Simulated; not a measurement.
# Structure of TiC

TiC in the cubic space group Pm3̄m; a = 2.682 Å. The picture shows the structure after relaxing cell and atoms with PBEsol.

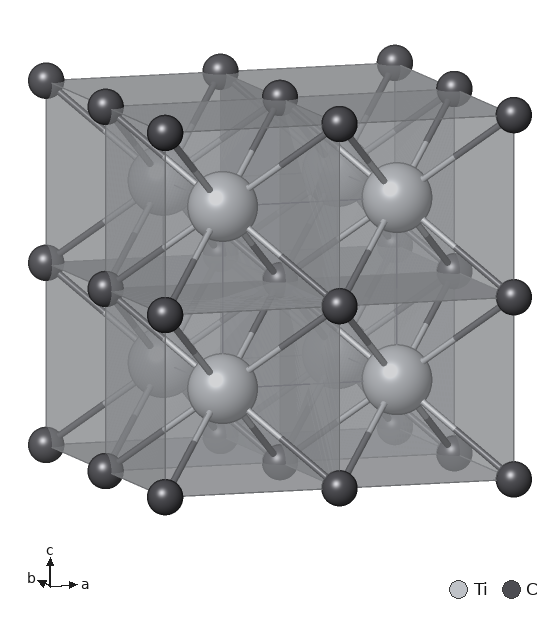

The Ti atoms sit inside the shaded polyhedra. The frame is the conventional cell. Atoms beyond the cell are drawn where they complete the neighbours of those inside.

Each Ti has eight C neighbours, 2.32 Å away, at the corners of a regular cube. The TiC₈ cubes share faces, edges and corners with one another. Each C is bound to eight Ti. Taken together, the bonds run through the whole crystal in three dimensions.

With 1 formula unit in a cell of 19.3 Å³ the density is 5.15 g/cm³. This arrangement was built for the calculation; it isn't taken from a measured crystal.

The run (cell relaxation, PBEsol, TiC, 2 atoms, k-mesh 16×16×16, cutoff 420 eV) took 3 s on 4 threads of Arm Neoverse V1, shared host.
